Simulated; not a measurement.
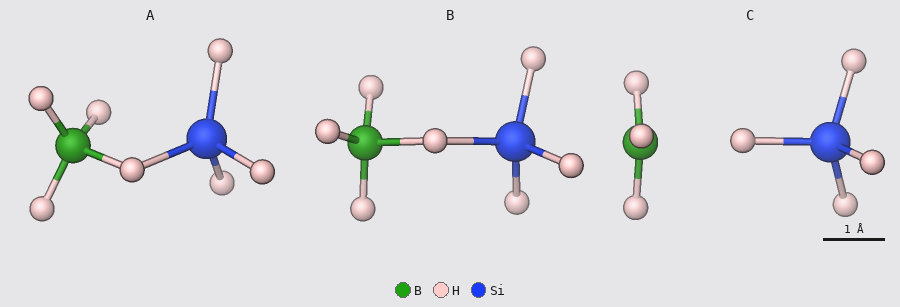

3 geometries from one relaxation of BSiH7, in shuffled order. A ball-and-stick model, seen face on.

The run was meant to prepare an end point of a later path (reaction) calculation, from a guessed geometry; whether the relaxed structure still is that end point isn't judged here.

These are results of an electronic-structure code, RKS B3LYP-D4/def2-TZVP, not measurements. Set-up: no spin polarisation; force threshold 0.03 eV/Å; at most 50 steps.

> Order the frames from highest to lowest energy.

C, B, A. They are steps 0, 7, 14, at +27.8 kJ/mol, +10.6 kJ/mol relative to the last. Over 14 geometry steps the energy falls by 27.8 kJ/mol. Largest force component: 0.44 eV/Å at the start, 0.026 eV/Å at the end. The largest move after the best rigid fit is that of an H atom, 1.16 Å. By element the largest moves are H 1.16 Å, B 0.55 Å, Si 0.40 Å. Among the contacts that change: H–Si 3.421 → 2.025 Å, B–Si 3.137 → 2.219 Å, B–H 1.728 → 1.302 Å, H–Si 1.482 → 1.618 Å. New bonds form: B–H (1.73 → 1.30 Å). Among the angles between lasting bonds that change: H–Si–H 106.0° → 87.9°, H–B–H 120.5° → 111.6°, H–Si–H 108.3° → 117.0°.

The B3LYP-D4/def2-TZVP relaxation behind this (9 atoms in its input) needed 9.8 s on 4 threads of Intel Xeon Platinum 8488C (Sapphire Rapids), with a peak memory of 0.2 GiB. Command: `dft run input.yaml --threads 4 --pin off --max-ram 5120MiB --backend cpu --events-out ev --progress --plain --runs-dir out`. The host was shared, and the program was a development build.
